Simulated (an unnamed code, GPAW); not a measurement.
# 1T-HfS2 bilayer, AB in an electric field

Wanted: the out-of-plane polarisability of 1T-HfS2 bilayer, AB.

Program: GPAW 26.7.0 and the unnamed code. Level of theory: unnamed-code plane waves; layer without images along its normal, relaxation of atoms and in-plane cell, with D3(BJ) dispersion, in the first sound run; inputs show where later runs differ. Results are calculated unless marked as measured.

## Step 1: Starting point

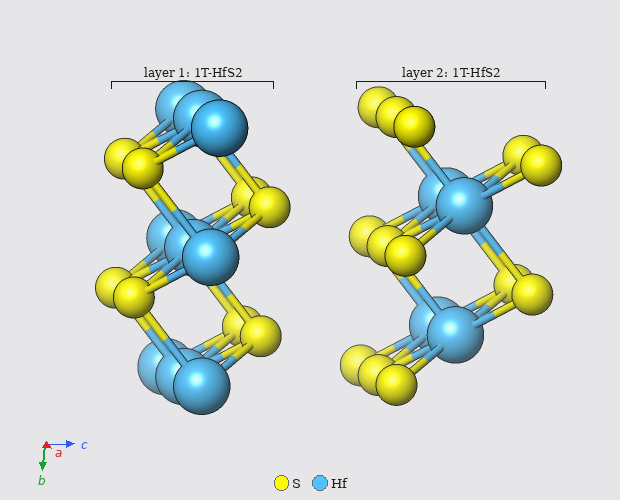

Start, viewed from the side, with the c axis across the page; sulfur yellow, hafnium blue. 2×2×1 cells are drawn. Bonds to atoms that aren't drawn are left out. Some periodic images of atoms are drawn too.

The cell holds 6 atoms: 4 S and 2 Hf. Cell: a = 3.640 Å, b = 3.640 Å, c = 23.424 Å, α = 90.0°, β = 90.0°, γ = 120.0°. Regions: layer 1: 1T-HfS2, 3 atoms (2 S and 1 Hf); layer 2: 1T-HfS2, 3 atoms (2 S and 1 Hf). Vacuum lies along c.

## Step 2: Relaxation

Forces are removed first; all later runs use this geometry.

File input.yaml:

```yaml
crystal:
  lattice:
    - [3.64, 0.0, 0.0]
    - [-1.82, 3.1523324698, 0.0]
    - [0.0, 0.0, 23.424318383]
  atoms:
    - { symbol: S, position: [0.6666666667, 0.3333333333, 0.298834736] }
    - { symbol: Hf, position: [0.0, 0.0, 0.3673993606] }
    - { symbol: S, position: [0.3333333333, 0.6666666667, 0.4359639851] }
    - { symbol: S, position: [0.0, 0.0, 0.5640360149] }
    - { symbol: Hf, position: [0.3333333333, 0.6666666667, 0.6326006394] }
    - { symbol: S, position: [0.6666666667, 0.3333333333, 0.701165264] }
  periodic: [true, true, false]
kpoints:
  mp_grid: { grid: [9, 9, 1] }
hamiltonian:
  xc: pbe
  dispersion: d3bj
scf:
  occupations: { method: fermi_dirac, width: 0.05 }
relax:
  f_tol: 0.01
  max_steps: 90
  cell: {}
```

On the command line:

```sh
$ dft run input.yaml --threads 2 --pin off --max-ram 4096MiB --backend cpu --events-out ev --progress --plain --runs-dir out
```

Numbers of over 12 decimals in the logs are rounded to 6 here.

The program printed:

```text
Warning: crystal.periodic: the lattice vector that does not repeat stood 0.000° off the slab's normal, 23.424 Å along it as the deck builds it. The run solves the slab on a vector along the normal, 42.649 Å long, with every atom where it was (on the deck's vector they left 14.00 Å outside them, and the widest stretch free of ions among them is 3.00 Å). A fractional position that the run reports is one of the run's ce [...]
crystal.periodic: the lattice vector that does not repeat stood 0.000° off the slab's normal, 23.424 Å along it as the deck builds it. The run solves the slab on a vector along the normal, 42.649 Å long, with every atom where it was (on the deck's vector they left 14.00 Å outside them, and the widest stretch free of ions among them is 3.00 Å). A fractional position that the run reports is one of the run's cell, which [...]
Engine: dft, x86_64-unknown-linux-gnu
Pseudopotentials: kind: paw
Pseudopotential: S, paw, valence charge 6, recommended cutoff 420 eV (normal), S.paw
Pseudopotential: Hf, paw, valence charge 26, recommended cutoff 420 eV (normal), Hf.paw
Functional definition: PBE
  parameter kappa = 0.804
  parameter beta = 0.066725
  exchange = pbe_x(kappa = kappa, mu = beta*pi^2/3)
  correlation = pbe_c(beta = beta)
Crystal: 6 atoms, lattice volume = 489.371 Å³
Basis set: ecut = 420 eV, 9419 PW (Γ), exchange–correlation on 50×50×576 points (8 copies of the dense FFT grid, shifted against one another)
Bands: 46, of which v1, the nominal top of the filled ones, is band 38 counted from 1 (37 counted from 0)
Symmetry: 12 space group operations
Space group: P-3m1 (ITA 164), of the structure as read, at distance tolerance 7.9e-5 Å
k-points: 12 of 81
Non-local potential: S, projectors of the file, l = 0: 2, l = 1: 2, l = 2: 2
Non-local potential: Hf, projectors of the file, l = 0: 3, l = 1: 2, l = 2: 2, l = 3: 3
PAW form: soft (Blöchl's): semilocal exchange-correlation on the pseudo side does not see the compensation charge
PAW one-centre angular grid: S, 110 points (default); XC on 64 Gauss nodes
PAW one-centre angular grid: Hf, 590 points (default); XC on 64 Gauss nodes
Initial density: superposition of atomic densities (neutral atoms: chi_scale 0, normalization atom), corrected by the library's trained network
Initial wavefunctions: pseudopotential atomic-orbital guess
Functional: x = pbe(κ = 0.804, μ = 0.219515), c = pbe(β = 0.066725)
SCF iter   1: F=—  HF=-35061.402378 eV  |F-HF|=—  |Δ(HF+E_count)|=         —  Δρ=8.00e-4  dr2=4.11e-3  ethr=1.77e-3  ⟨swp⟩=10.3  Hψ=3066  notcnv=0  defer=1
preconditioner: auto → Resta (q_TF=auto, 2.000 Å⁻¹)  ε∞=2.3  [insulator: Δε(μ)=0.725 eV  Ē_g=11.510 eV  σ=0.050 eV  W_gap=1.00  n_scr=44 (ndim 8)  ℏωp=13.0 eV  f_vac=0.702  D(μ)=0.00/eV (n_scr^D=0)  ε∞_Penn≈2.3  vacuum switching on, ρ_ref=9.6e-3 e/Å³]
SCF iter   2: F=—  HF=-35061.404149 eV  |F-HF|=—  |Δ(HF+E_count)|=   1.77e-3  Δρ=4.71e-4  dr2=1.40e-3  ethr=5.41e-6  ⟨swp⟩=4.1  Hψ=1763  notcnv=0  defer=25
SCF iter   3: F=—  HF=-35061.404678 eV  |F-HF|=—  |Δ(HF+E_count)|=   5.30e-4  Δρ=2.79e-4  dr2=1.65e-3  ethr=1.84e-6  ⟨swp⟩=3.2  Hψ=886  notcnv=0  defer=25
SCF iter   4: F=—  HF=-35061.404782 eV  |F-HF|=—  |Δ(HF+E_count)|=   1.04e-4  Δρ=1.06e-4  dr2=1.01e-4  ethr=1.84e-6  ⟨swp⟩=2.5  Hψ=666  notcnv=0  defer=25
SCF iter   5: F=—  HF=-35061.404873 eV  |F-HF|=—  |Δ(HF+E_count)|=   9.13e-5  Δρ=4.22e-5  dr2=1.02e-5  ethr=1.33e-7  ⟨swp⟩=3.2  Hψ=1070  notcnv=0  defer=25
SCF iter   6: F=—  HF=-35061.405120 eV  |F-HF|=—  |Δ(HF+E_count)|=   2.46e-4  Δρ=1.40e-5  dr2=7.44e-7  ethr=1.35e-8  ⟨swp⟩=3.3  Hψ=1142  notcnv=0  defer=25
SCF iter   7: F=-35061.405121 eV  HF=-35061.405120 eV  |F-HF|=2.45e-7  |Δ(HF+E_count)|=   6.00e-7  Δρ=3.80e-6  dr2=5.98e-8  ethr=1.32e-10  ⟨swp⟩=5.2  Hψ=3332  notcnv=0
SCF 1 converged in 7 iterations: F = -35061.405121 eV  dr2 = 5.98e-8
  greatest PAW one-centre occupation: 0.999 electrons in one spin orbital (limit 2), on the Hf atom at site 4 (counted from 0), in its partial waves of l = 0
relax step   1: F+E_penalty+E_count = -35061.40512051 eV  Δ(F+E_penalty+E_count) = +0.000e0 eV  max|allowed force component| = 1.768e0 eV/Å  Δτ_max = 0.0000 Å  P = -8.195 N/m  Ω = 489.371 Å³  fix = [c, alpha, beta]  reactions: c -0.000 N/m  (7 SCF iters, dr2 threshold 1.00e-7 eV, accepted)
Crystal: 6 atoms, lattice volume = 482.979 Å³
Basis set: ecut = 420 eV, 9311 PW (Γ), exchange–correlation on 50×50×576 points (8 copies of the dense FFT grid, shifted against one another)
Initial density: handed on by an earlier stage of this run
Initial wavefunctions: those handed on with the density
iter 1 solved again at ethr=7.55e-4 eV; its pass at ethr=3.10e-3 eV (dr2=5.74e-1 eV) is discarded
SCF iter   1: F=—  HF=-35062.102822 eV  |F-HF|=—  |Δ(HF+E_count)|=         —  Δρ=6.10e-3  dr2=6.86e-1  ethr=7.55e-4  ⟨swp⟩=2.2  Hψ=3678  notcnv=0
eigensolver tolerance schedule calibrated: the retry pair's looser diagonalisation under-reported the residual by θ = 0.16 (0.27/decade); ethr = c·dr2/N_el runs at the constant in force after the calibration composes with the one it found (an armed cap, an earlier calibration), c = 1.4e-2
preconditioner: auto → Resta (q_TF=auto, 2.005 Å⁻¹)  ε∞=2.2  [insulator: Δε(μ)=1.126 eV  Ē_g=11.757 eV  σ=0.050 eV  W_gap=1.00  n_scr=26 (ndim 8)  ℏωp=13.1 eV  f_vac=0.712  D(μ)=0.00/eV (n_scr^D=0)  ε∞_Penn≈2.2  vacuum switching on, ρ_ref=1.0e-2 e/Å³]
SCF iter   2: F=—  HF=-35061.963639 eV  |F-HF|=—  |Δ(HF+E_count)|=   1.39e-1  Δρ=2.68e-3  dr2=6.31e-2  ethr=1.28e-4  ⟨swp⟩=5.6  Hψ=1801  notcnv=0
SCF iter   3: F=—  HF=-35061.947587 eV  |F-HF|=—  |Δ(HF+E_count)|=   1.61e-2  Δρ=1.14e-3  dr2=7.17e-3  ethr=1.17e-5  ⟨swp⟩=3.8  Hψ=1543  notcnv=0  defer=2
SCF iter   4: F=—  HF=-35061.946362 eV  |F-HF|=—  |Δ(HF+E_count)|=   1.22e-3  Δρ=4.25e-4  dr2=1.08e-3  ethr=1.33e-6  ⟨swp⟩=3.1  Hψ=1299  notcnv=0  defer=2
SCF iter   5: F=—  HF=-35061.946362 eV  |F-HF|=—  |Δ(HF+E_count)|=   7.33e-8  Δρ=1.61e-4  dr2=3.37e-4  ethr=2.01e-7  ⟨swp⟩=3.5  Hψ=1336  notcnv=0  defer=2
SCF iter   6: F=—  HF=-35061.946305 eV  |F-HF|=—  |Δ(HF+E_count)|=   5.72e-5  Δρ=8.50e-5  dr2=1.30e-4  ethr=6.28e-8  ⟨swp⟩=3.4  Hψ=1109  notcnv=0  defer=2
SCF iter   7: F=—  HF=-35061.946298 eV  |F-HF|=—  |Δ(HF+E_count)|=   6.74e-6  Δρ=3.46e-5  dr2=1.16e-5  ethr=2.42e-8  ⟨swp⟩=3.1  Hψ=1204  notcnv=0  defer=2
SCF iter   8: F=-35061.946300 eV  HF=-35061.946300 eV  |F-HF|=1.34e-8  |Δ(HF+E_count)|=   2.48e-6  Δρ=7.78e-6  dr2=4.54e-7  ethr=1.12e-10  ⟨swp⟩=5.0  Hψ=3325  notcnv=0
SCF 2 converged in 8 iterations: F = -35061.946300 eV  dr2 = 4.54e-7
[...]
SCF iter   2: F=—  HF=-35061.999269 eV  |F-HF|=—  |Δ(HF+E_count)|=   5.58e-3  Δρ=1.18e-3  dr2=1.54e-2  ethr=5.92e-5  ⟨swp⟩=3.7  Hψ=1059  notcnv=0
SCF iter   3: F=—  HF=-35061.997779 eV  |F-HF|=—  |Δ(HF+E_count)|=   1.49e-3  Δρ=8.76e-4  dr2=5.77e-3  ethr=2.02e-5  ⟨swp⟩=3.0  Hψ=1177  notcnv=0
SCF iter   4: F=—  HF=-35061.997589 eV  |F-HF|=—  |Δ(HF+E_count)|=   1.89e-4  Δρ=4.34e-4  dr2=1.34e-3  ethr=7.59e-6  ⟨swp⟩=2.3  Hψ=725  notcnv=0
SCF iter   5: F=—  HF=-35061.997449 eV  |F-HF|=—  |Δ(HF+E_count)|=   1.40e-4  Δρ=1.45e-4  dr2=9.10e-5  ethr=1.77e-6  ⟨swp⟩=3.6  Hψ=1107  notcnv=0
SCF iter   6: F=—  HF=-35061.997624 eV  |F-HF|=—  |Δ(HF+E_count)|=   1.75e-4  Δρ=3.38e-5  dr2=3.71e-6  ethr=1.20e-7  ⟨swp⟩=2.8  Hψ=1010  notcnv=0
SCF iter   7: F=-35061.997627 eV  HF=-35061.997627 eV  |F-HF|=8.54e-8  |Δ(HF+E_count)|=   2.66e-6  Δρ=1.15e-5  dr2=5.33e-7  ethr=7.89e-10  ⟨swp⟩=7.3  Hψ=2956  notcnv=0
SCF 3 converged in 7 iterations: F = -35061.997627 eV  dr2 = 5.33e-7
relax step   3: F+E_penalty+E_count = -35061.99762678 eV  Δ(F+E_penalty+E_count) = -5.133e-2 eV  max|allowed force component| = 1.149e-1 eV/Å  Δτ_max = 0.0817 Å  P = +0.130 N/m  Ω = 483.275 Å³  energy of the carried Pulay correction = +2.089e-4 eV  fix = [c, alpha, beta]  reactions: c +0.000 N/m  (7 SCF iters, dr2 threshold 6.00e-7 eV, accepted)
[...]
relax step   4: F+E_penalty+E_count = -35061.99489634 eV  Δ(F+E_penalty+E_count) = +2.730e-3 eV  max|allowed force component| = 9.978e-2 eV/Å  Δτ_max = 0.1949 Å  P = +0.212 N/m  Ω = 481.896 Å³  energy of the carried Pulay correction = +2.565e-4 eV  fix = [c, alpha, beta]  (9 SCF iters, dr2 threshold 6.00e-7 eV, rejected (line search))
[...]
relax step   5: F+E_penalty+E_count = -35062.00417542 eV  Δ(F+E_penalty+E_count) = -6.549e-3 eV  max|allowed force component| = 1.928e-2 eV/Å  Δτ_max = 0.0592 Å  P = -0.065 N/m  Ω = 482.777 Å³  energy of the carried Pulay correction = +2.261e-4 eV  fix = [c, alpha, beta]  reactions: c -0.000 N/m  (13 SCF iters, accepted)
[...]
relax step   6: F+E_penalty+E_count = -35062.00533322 eV  Δ(F+E_penalty+E_count) = -1.158e-3 eV  max|allowed force component| = 1.715e-2 eV/Å  Δτ_max = 0.0543 Å  P = -0.000 N/m  Ω = 482.570 Å³  energy of the carried Pulay correction = +2.332e-4 eV  fix = [c, alpha, beta]  reactions: c -0.000 N/m  (8 SCF iters, dr2 threshold 2.32e-8 eV, accepted)
[...]
relax step   7: F+E_penalty+E_count = -35062.00553043 eV  Δ(F+E_penalty+E_count) = -1.972e-4 eV  max|allowed force component| = 1.430e-3 eV/Å  Δτ_max = 0.0115 Å  P = +0.003 N/m  Ω = 482.661 Å³  energy of the carried Pulay correction = +2.301e-4 eV  fix = [c, alpha, beta]  reactions: c +0.000 N/m  (8 SCF iters, dr2 threshold 1.84e-8 eV, accepted)
Initial wavefunctions: pseudopotential atomic-orbital guess (no wavefunctions were taken with the density)
iter 1 solved again at ethr=1.67e-7 eV; its pass at ethr=3.10e-3 eV (dr2=1.27e-4 eV) is discarded
SCF iter   1: F=—  HF=-35062.005047 eV  |F-HF|=—  |Δ(HF+E_count)|=         —  Δρ=6.78e-6  dr2=4.14e-8  ethr=1.67e-7  ⟨swp⟩=6.2  Hψ=6063  notcnv=0
eigensolver tolerance schedule: the retry pair's looser diagonalisation over-reported the residual by 3064.36 of it (diagonalisation noise at 0.20 of the residual, at the tolerance the schedule requests for it); recorded, not acted on — ethr = c·dr2/N_el stays at c = 1.0e-1
preconditioner: auto → Resta (q_TF=auto, 2.005 Å⁻¹)  ε∞=2.2  [insulator: Δε(μ)=1.068 eV  Ē_g=11.711 eV  σ=0.050 eV  W_gap=1.00  n_scr=26 (ndim 8)  ℏωp=13.1 eV  f_vac=0.715  D(μ)=0.00/eV (n_scr^D=0)  ε∞_Penn≈2.2  vacuum switching on, ρ_ref=9.9e-3 e/Å³]
SCF iter   2: F=—  HF=-35062.005271 eV  |F-HF|=—  |Δ(HF+E_count)|=   2.24e-4  Δρ=4.29e-6  dr2=3.42e-8  ethr=5.45e-11  ⟨swp⟩=5.2  Hψ=2178  notcnv=0
SCF iter   3: F=—  HF=-35062.005271 eV  |F-HF|=—  |Δ(HF+E_count)|=  2.18e-11  Δρ=2.19e-6  dr2=6.05e-9  ethr=4.50e-11  ⟨swp⟩=2.2  Hψ=1004  notcnv=0
SCF iter   4: F=—  HF=-35062.005271 eV  |F-HF|=—  |Δ(HF+E_count)|=   6.77e-9  Δρ=8.57e-7  dr2=3.63e-9  ethr=7.96e-12  ⟨swp⟩=2.9  Hψ=1204  notcnv=0
SCF iter   5: F=—  HF=-35062.005271 eV  |F-HF|=—  |Δ(HF+E_count)|=  7.28e-12  Δρ=2.53e-7  dr2=2.10e-10  ethr=4.78e-12  ⟨swp⟩=3.0  Hψ=951  notcnv=0
SCF iter   6: F=—  HF=-35062.005271 eV  |F-HF|=—  |Δ(HF+E_count)|=  1.96e-10  Δρ=9.88e-8  dr2=1.11e-10  ethr=1.00e-12  ⟨swp⟩=2.9  Hψ=1070  notcnv=0
SCF iter   7: F=-35062.005271 eV  HF=-35062.005271 eV  |F-HF|=3.42e-10  |Δ(HF+E_count)|=  3.35e-10  Δρ=4.67e-8  dr2=8.85e-12  ethr=1.00e-12  ⟨swp⟩=8.3  Hψ=3921  notcnv=0
SCF 8 converged in 7 iterations: F = -35062.005271 eV  dr2 = 8.85e-12
relax step   8: F+E_penalty+E_count = -35062.00527127 eV  Δ(F+E_penalty+E_count) = +2.592e-4 eV  max|allowed force component| = 1.372e-3 eV/Å  Δτ_max = 0.0000 Å  P = +0.006 N/m  Ω = 482.661 Å³  fix = [c, alpha, beta]  reactions: c +0.000 N/m  stress off target by 5.90e-3 N/m on what of the cell is left free  SCF on the basis re-selected at this cell (its energy is not comparable with the rows above)  (7 SCF iters)
basis re-selected at this cell: Δ(F+E_penalty+E_count) = +2.592e-4 eV, ΔP = +0.003 N/m vs the last step (what re-selecting the basis moved, of the pressure what is left beyond the Pulay correction that the steps carried, after the strain that the cell walked since its last selection, with what the two solves' SCF thresholds leave and, on support functions, any second-order correction that the steps lacked; it is no m [...]
SCF converged after 7 iterations
Free energy (F): -35062.005271 eV
Harris-Foulkes:  -35062.005271 eV  (|F-HF|=3.42e-10)
Internal energy: -35062.005269 eV  (E = F + TS)
E sigma→0 (E₀):  -35062.005270 eV
Entropy (-TS):   -0.000003 eV (-0.000 meV/atom)
Fermi energy:    -5.802668 eV
--- Per-component energies (eV) ---
  E_band       = -1579.456454
  E_kinetic    = 1269.030573
  E_local      = -342904.467371  (includes V_loc(G=0)·N_el)
  E_nonlocal   = -2373.631354
  E_hartree    = 170240.561453
  E_xc         = -988.282966
  E_vxc        = -881.658910  (∫ρ·V_xc dr)
  E_paw        = -16254.909126  (= ΣΔE_a)
  E_vpaw       = 2830.148746  (= ΣTr[D̂ρ^β])
  E_aug_tail   = 0.000003  (compensation charges beyond the density's cutoff)
  E_ewald      = 155951.352273
  E_disp       = -1.658754  (pairwise vdW)
  E_smearing   = -0.000003  (= −TS)
  E_closure    = -0.000000  (closes the sum)
  Σ components = -35062.005271   (vs F -35062.005271, Δ=0.00e0)
--- Forces (eV/Å), atoms counted from 1 ---
  atom   1  S     -0.00000000     0.00000000    -0.00129197
  atom   2  Hf     0.00000000    -0.00000000    -0.00036247
  atom   3  S      0.00000000    -0.00000000    -0.00137193
  atom   4  S     -0.00000000     0.00000000     0.00137193
  atom   5  Hf    -0.00000000     0.00000000     0.00036247
  atom   6  S      0.00000000    -0.00000000     0.00129197
  max |Σ_I F_I| component: 8.96e-18 eV/Å
--- 2D stress c σ (N/m, compression-positive) ---
        0.005901      -0.000000      -0.000000
       -0.000000       0.005901      -0.000000
       -0.000000      -0.000000       0.000000
  P = ½ c Tr σ = 0.0059 N/m
--- Relaxed structure (7 steps of the walk, 6 accepted, 1 SCFs on fresh bases) ---
  F+E_penalty+E_count = -35062.00527127 eV   max|allowed force component| = 1.372e-3 eV/Å   (the final SCF, on the basis selected at the relaxed cell)
  cell:  # Å, volume = 482.6614 Å³
    - [3.614959, 0, 0]
    - [-1.807479, 3.130646, 0]
    - [0, 0, 42.648637]
  atoms:
    - { symbol: S, position: [0.666667, 0.333333, 0.171054] }
    - { symbol: Hf, position: [-2.9535223988268077e-18, 0, 0.205196] }
    - { symbol: S, position: [0.333333, 0.666667, 0.239257] }
    - { symbol: S, position: [-1.6625684202820222e-19, 0, 0.309983] }
    - { symbol: Hf, position: [0.333333, 0.666667, 0.344044] }
    - { symbol: S, position: [0.666667, 0.333333, 0.378185] }
```

Elapsed: 87 s, on 2 threads of Intel Xeon 6975P-C (Granite Rapids), shared host; peak memory 0.94 GiB.

The steps of the relaxation:

| step | energy less that of the first step (eV) | largest force component (eV/Å) | volume (Å³) |
| --- | --- | --- | --- |
| 1 | 0.0000 | 1.7684 | 489.37 |
| 2 | -0.5412 | 0.5754 | 482.98 |
| 3 | -0.5925 | 0.1149 | 483.27 |
| 4 | -0.5898 | 0.0998 | 481.90 |
| 5 | -0.5991 | 0.0193 | 482.78 |
| 6 | -0.6002 | 0.0172 | 482.57 |
| 7 | -0.6004 | 0.0014 | 482.66 |
| 8* | -0.6001 | 0.0014 | 482.66 |

Relaxation steps marked * repeat the geometry before them on a plane-wave basis chosen anew for their cell, so energy and pressure can jump there. Relaxation step 4 was tried and not accepted.

Forces are held to the 12 operations that the run works with; a distortion that breaks them can't arise in this run.

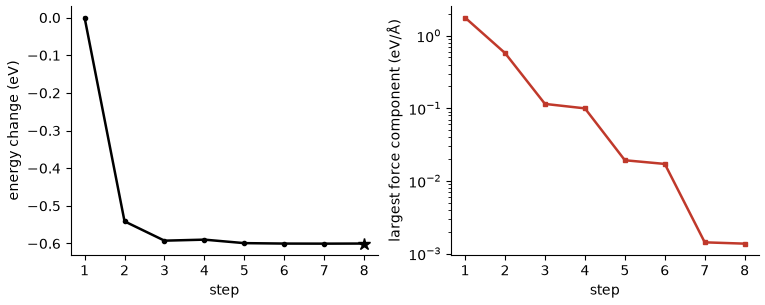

Energy and largest force along the relaxation. Stars mark steps on a basis chosen anew.

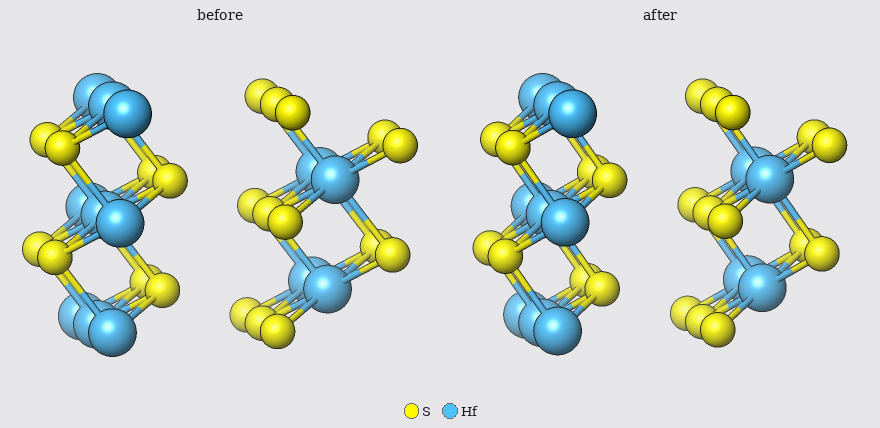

Before and after, at one scale. Bonds to atoms that aren't drawn are left out.

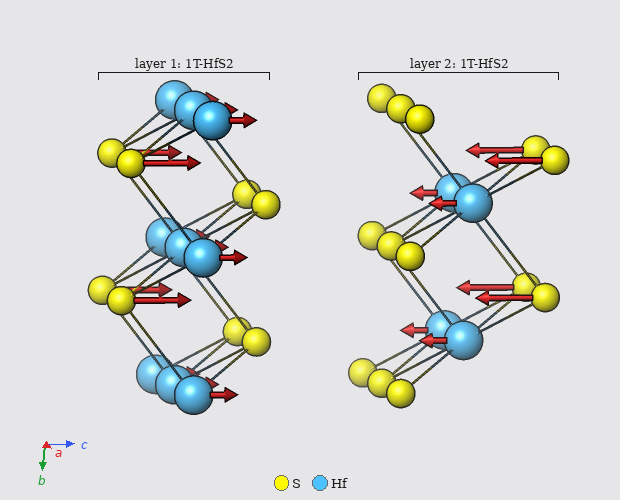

Displacements in the relaxation, exaggerated, measured against the changing cell; the longest in the cell stands for 0.30 Å. Bonds to atoms that aren't drawn are left out. 2×2×1 cells are drawn. Some periodic images of atoms are drawn too.

| cell as run | before | after | change |
| --- | --- | --- | --- |
| a (Å) | 3.640 | 3.615 | -0.7 % |
| b (Å) | 3.640 | 3.615 | -0.7 % |

The atoms that moved most (Å, along periodic axes as changes of fractional coordinates times the final cell, across vacuum about the mean position):

| atom | dx | dy | dz | length |
| --- | --- | --- | --- | --- |
| S1 | 0.000 | 0.000 | 0.295 | 0.295 |
| S6 | 0.000 | 0.000 | -0.295 | 0.295 |
| Hf5 | 0.000 | 0.000 | -0.145 | 0.145 |
| Hf2 | 0.000 | 0.000 | 0.145 | 0.145 |
| S4 | 0.000 | 0.000 | 0.008 | 0.008 |
| S3 | 0.000 | 0.000 | -0.008 | 0.008 |

The relaxed structure:

```xyz
6
Lattice="3.6150 0.0000 0.0000 -1.8075 3.1306 0.0000 0.0000 0.0000 42.6486" Properties=species:S:1:pos:R:3
S     1.8075    1.0435    7.2952
Hf    0.0000    0.0000    8.7513
S     0.0000    2.0871   10.2040
S     0.0000    0.0000   13.2203
Hf    0.0000    2.0871   14.6730
S     1.8075    1.0435   16.1291
```

This step gave:

- free energy: -35062.0053 eV
- gap by band count: 1.068 eV
- symmetry operations: 12

The relaxation lowered the energy of the cell by 0.600 eV.

[end of part 1 of 3]

[Logs are printed without paths, hosts, clocks, repeated set-up lines and the standing remarks that a program may print on its own settings, such as how far it seeks lower states.]

[Hosts, paths, dates, database ids (printed as entryN), source tags and the programs' standing remarks are cut or masked in the printed files.]
